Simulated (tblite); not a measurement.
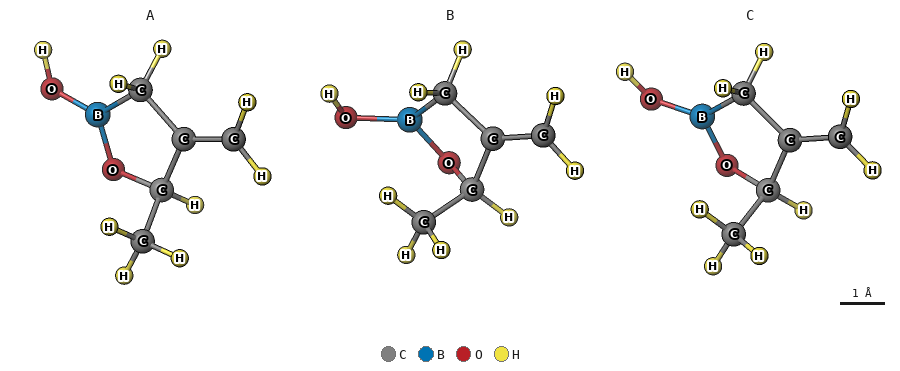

3 geometries from one relaxation of C$_{5}$H$_{9}$BO$_{2}$, in shuffled order. A ball-and-stick model, seen at a tilt.

Level of theory: tblite 0.8.0, GFN2-xTB geometry optimisation, gas phase. 

**Order the frames from highest to lowest energy.**

B, C, A. They are steps 0, 18, 89, at +132.8 kJ/mol, +22.5 kJ/mol relative to the last. Over 89 geometry steps the energy falls by 132.8 kJ/mol. The largest move after the best rigid fit is that of an H atom, 1.35 Å. Largest moves by element: H 1.35 Å, O 0.91 Å, C 0.64 Å, B 0.32 Å. Near-neighbour distances that change, for instance: B–O 1.464 → 1.348 Å, C–C 1.493 → 1.530 Å, C–H 1.122 → 1.086 Å, H–O 0.986 → 0.955 Å. Among the angles between lasting bonds that change: B–O–C 101.1° → 112.1°, O–B–O 127.5° → 119.9°, C–B–O 123.0° → 129.8°. Among other motions, torsion angles change about B–O by about 50°, C–O by about 45°, C–C by about 35°.

Cost: the GFN2-xTB geometry optimisation behind this (17 atoms in its input) took 0.86 s (wall time) on one thread of Arm Neoverse N1, with a peak memory of 0.18 GiB. The host was shared with other jobs.
